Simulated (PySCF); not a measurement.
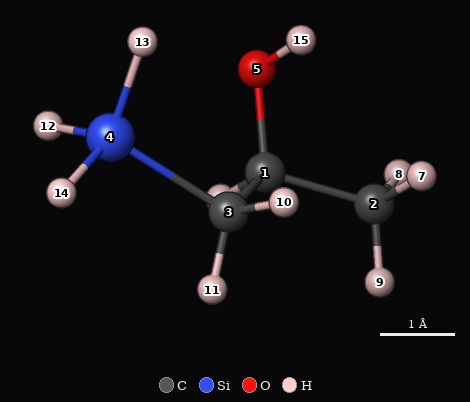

Figure 1. The starting structure (ball-and-stick view, seen at a tilt; atoms are numbered from 1 in the order of the input). Bond lengths as drawn: C–C 1.52 to 1.56 Å, C–H 1.06 to 1.09 Å, C–O 1.40 Å, C–Si 1.96 Å, H–O 0.96 Å and H–Si 1.43 to 1.46 Å.

# Geometry relaxation of C$_{3}$H$_{10}$OSi

- system: C$_{3}$H$_{10}$OSi, SMILES CC(O)C[SiH3]
- method: PBE0-D3(BJ)/def2-SVP geometry optimisation, gas phase (PySCF 2.14.0)

### Log
```
step   0  E = -484.46081772  max force = 0.044636
step   1  E = -484.47051127  max force = 0.005933
step   2  E = -484.47070979  max force = 0.001231
step   3  E = -484.47072778  max force = 0.000228
step   4  E = -484.47073019  max force = 0.000202
optimisation converged
```

### Trajectory as extended XYZ (Å, eV, eV/Å), 5 frames, from step=0 to step=4
```
15
Properties=species:S:1:pos:R:3:forces:R:3 step=0 energy=-13182.85032
C    -0.5693   -0.4901    0.1844   -1.4866   2.2953  -0.3667
C    -2.0260   -0.1157   -0.2225    1.7917  -0.0046   0.7833
C     0.4321    0.1593   -0.7509    1.2190  -0.5635   1.3098
Si    2.1823    0.1163    0.1236   -2.1703   0.0413  -0.2577
O    -0.3255   -0.1037    1.5118    0.1064  -0.3280   0.6003
H    -0.4719   -1.5482    0.1712    0.2367  -1.4308  -0.0329
H    -2.1551    0.9668   -0.1929   -0.0267   0.3887  -0.0014
H    -2.7137   -0.5676    0.4582   -0.8251  -0.4666   0.7202
H    -2.2264   -0.4571   -1.2090   -0.3480  -0.3929  -1.3005
H     0.1683    1.1919   -0.9521   -0.1644   0.6208  -0.1451
H     0.4600   -0.3705   -1.6851    0.1009  -0.3674  -0.9419
H     2.3645   -1.1942    0.7429    0.2192  -0.5145   0.2554
H     2.2084    1.1920    1.1155    0.2207   0.3858   0.4137
H     3.1534    0.3575   -0.8921    1.1711   0.2189  -0.9015
H    -0.4920    0.8379    1.6116   -0.0446   0.1176  -0.1350
15
Properties=species:S:1:pos:R:3:forces:R:3 step=1 energy=-13183.11410
C    -0.5976   -0.4372    0.2035    0.2175  -0.2524   0.0687
C    -1.9996   -0.1356   -0.2751   -0.2490   0.0920  -0.0302
C     0.4861    0.1589   -0.6959   -0.1670   0.1186  -0.1664
Si    2.1991    0.1072    0.0935   -0.0155  -0.0472   0.3051
O    -0.4232   -0.0478    1.5508    0.0241   0.0564  -0.0121
H    -0.4550   -1.5337    0.2219   -0.0233   0.0603  -0.0101
H    -2.1738    0.9554   -0.2870   -0.0099  -0.0308  -0.0068
H    -2.7433   -0.5922    0.3960    0.0283   0.0163  -0.0051
H    -2.1810   -0.5086   -1.2946    0.0542  -0.0084  -0.0039
H     0.2379    1.2155   -0.9259    0.0692  -0.0790  -0.0006
H     0.5034   -0.3650   -1.6688    0.0113   0.0425   0.0568
H     2.4594   -1.2340    0.7025   -0.0155   0.0218  -0.0099
H     2.3421    1.1643    1.1421   -0.0027  -0.0284  -0.0080
H     3.2565    0.3594   -0.9211    0.0777   0.0370  -0.1854
H    -0.5578    0.9062    1.6018    0.0006   0.0012   0.0080
15
Properties=species:S:1:pos:R:3:forces:R:3 step=2 energy=-13183.11950
C    -0.5956   -0.4378    0.2051    0.0320  -0.0134   0.0005
C    -2.0053   -0.1384   -0.2754   -0.0352   0.0100   0.0067
C     0.4843    0.1638   -0.6953   -0.0558   0.0172  -0.0439
Si    2.1990    0.1046    0.1021    0.0032  -0.0107   0.0633
O    -0.4167   -0.0390    1.5494   -0.0015   0.0078   0.0048
H    -0.4521   -1.5324    0.2247   -0.0116   0.0190   0.0021
H    -2.1855    0.9507   -0.2939    0.0122  -0.0094  -0.0003
H    -2.7470   -0.5955    0.3963    0.0088  -0.0025   0.0015
H    -2.1760   -0.5182   -1.2941    0.0185  -0.0069  -0.0005
H     0.2445    1.2199   -0.9241    0.0137  -0.0081   0.0086
H     0.5054   -0.3559   -1.6681    0.0185   0.0030   0.0045
H     2.4561   -1.2401    0.7011   -0.0037   0.0041  -0.0043
H     2.3493    1.1545    1.1549    0.0032  -0.0094  -0.0048
H     3.2460    0.3617   -0.9355   -0.0014   0.0068  -0.0320
H    -0.5533    0.9150    1.5964   -0.0009  -0.0075  -0.0062
15
Properties=species:S:1:pos:R:3:forces:R:3 step=3 energy=-13183.11999
C    -0.5949   -0.4354    0.2066   -0.0032   0.0117  -0.0108
C    -2.0054   -0.1412   -0.2751   -0.0046  -0.0050   0.0002
C     0.4829    0.1676   -0.6946   -0.0083  -0.0057   0.0041
Si    2.1979    0.1026    0.1044    0.0064   0.0028  -0.0087
O    -0.4172   -0.0329    1.5499    0.0038   0.0003   0.0010
H    -0.4508   -1.5291    0.2282    0.0054  -0.0043   0.0034
H    -2.1873    0.9471   -0.2977    0.0005   0.0016  -0.0025
H    -2.7455   -0.5992    0.3974   -0.0001  -0.0011  -0.0009
H    -2.1698   -0.5261   -1.2929   -0.0016  -0.0003   0.0008
H     0.2462    1.2242   -0.9212   -0.0007   0.0061   0.0067
H     0.5079   -0.3501   -1.6681    0.0058  -0.0044  -0.0002
H     2.4532   -1.2451    0.6960   -0.0008  -0.0020  -0.0012
H     2.3549    1.1474    1.1603    0.0036  -0.0008   0.0005
H     3.2378    0.3623   -0.9425   -0.0058  -0.0008   0.0063
H    -0.5568    0.9207    1.5931   -0.0005   0.0017   0.0014
15
Properties=species:S:1:pos:R:3:forces:R:3 step=4 energy=-13183.12005
C    -0.5948   -0.4339    0.2072   -0.0058   0.0057  -0.0057
C    -2.0061   -0.1430   -0.2753    0.0074  -0.0035   0.0012
C     0.4826    0.1695   -0.6937    0.0004  -0.0015   0.0056
Si    2.1984    0.1020    0.1041    0.0002   0.0028  -0.0104
O    -0.4175   -0.0296    1.5501   -0.0023   0.0004   0.0002
H    -0.4488   -1.5274    0.2302    0.0032  -0.0034   0.0028
H    -2.1898    0.9449   -0.3002   -0.0006   0.0010  -0.0013
H    -2.7455   -0.6013    0.3977   -0.0002  -0.0002   0.0003
H    -2.1693   -0.5302   -1.2925   -0.0020  -0.0004   0.0004
H     0.2463    1.2266   -0.9187   -0.0002   0.0028   0.0029
H     0.5086   -0.3477   -1.6675    0.0001  -0.0013  -0.0013
H     2.4526   -1.2475    0.6921   -0.0004  -0.0018  -0.0005
H     2.3591    1.1441    1.1619    0.0016   0.0000   0.0009
H     3.2363    0.3625   -0.9442   -0.0016  -0.0008   0.0047
H    -0.5587    0.9237    1.5925    0.0001   0.0002   0.0003
```

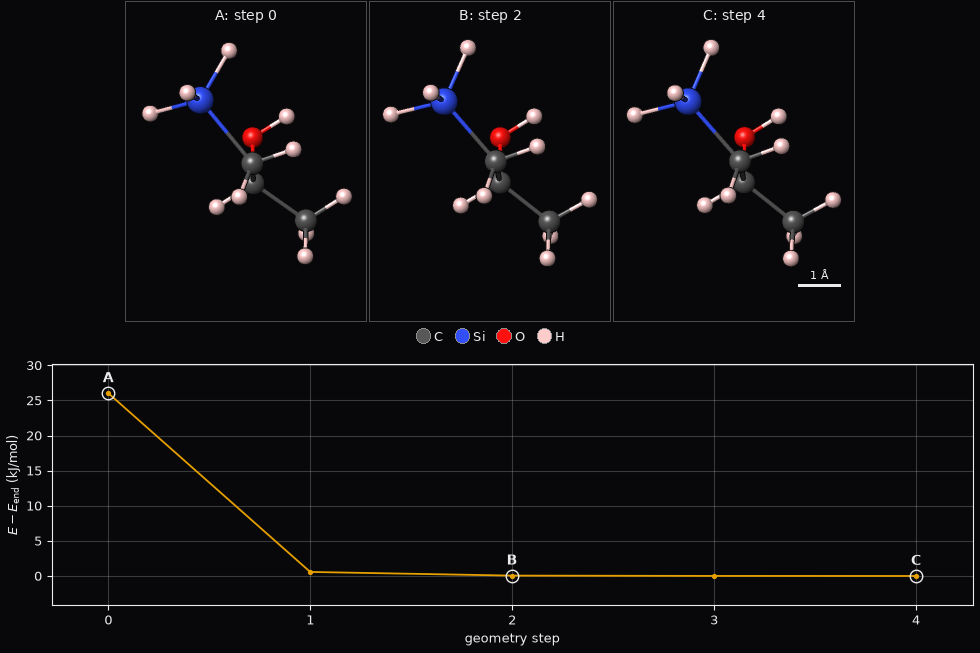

Figure 2. Frames of the relaxation (ball-and-stick view, seen at a tilt) above the curves, on which the letters mark them (steps are counted from 0).

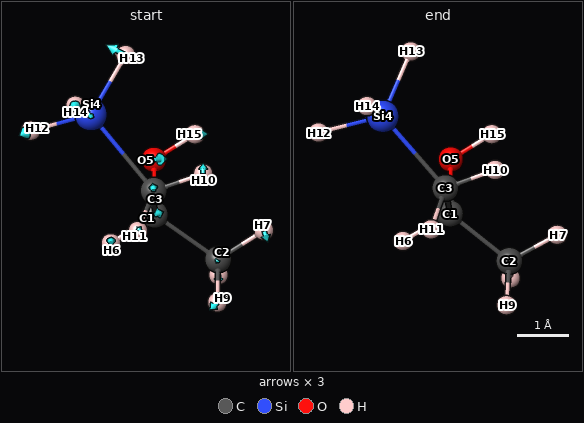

Figure 3. Before (left) and after (right) the relaxation, at one scale (ball-and-stick view, seen at a tilt). The teal arrows give the displacements, magnified 3 times. H13 moves most after the best rigid fit: 0.16 Å. By element the largest moves are H 0.16 Å, O 0.12 Å, C 0.08 Å, Si 0.04 Å. Among the contacts that change: Si4–H14 1.426 → 1.498 Å, C3–Si4 1.957 → 1.893 Å, C1–H6 1.063 → 1.103 Å, C1–C2 1.558 → 1.520 Å. Among the angles that change: C1–C3–Si4 107.8° → 112.1°, C3–Si4–H13 107.6° → 111.8°, H12–Si4–H14 111.6° → 108.3°. After 4 geometry steps the energy has fallen by 26.0 kJ/mol. The largest force component goes from 2.3 to 0.01 eV/Å. (Atoms are counted from 1 in the order of the input.)

This output came from the following input.

### Input
```
{"job": {"xc": "PBE0", "basis": "def2-SVP", "d3": "d3bj", "grid": 2, "kind": "geom", "shake": 0.01}, "charge": 0, "multiplicity": 1}
C     -0.569302    -0.490061     0.184371
C     -2.025986    -0.115740    -0.222515
C      0.432062     0.159246    -0.750884
Si     2.182301     0.116298     0.123627
O     -0.325509    -0.103671     1.511830
H     -0.471924    -1.548182     0.171229
H     -2.155153     0.966810    -0.192924
H     -2.713723    -0.567584     0.458228
H     -2.226388    -0.457078    -1.208986
H      0.168298     1.191862    -0.952059
H      0.460015    -0.370553    -1.685145
H      2.364518    -1.194223     0.742935
H      2.208386     1.192031     1.115501
H      3.153451     0.357522    -0.892147
H     -0.491971     0.837952     1.611609
```

The first line tells a small driver script what to run in PySCF; the rest is the geometry in Å.

Run as:
```bash
OMP_NUM_THREADS=1 python <driver script> task.json out
```

### Summary

- outcome: converged
- total energy: −484.470730 hartree
- dipole moment: 2.07 D
- point group: C1
- hardware: 1 CPU thread, shared host
- wall time: 33 s
- peak memory: 0.69 GiB

Hardware: one thread of Arm Neoverse V2. The machine was shared with other jobs.
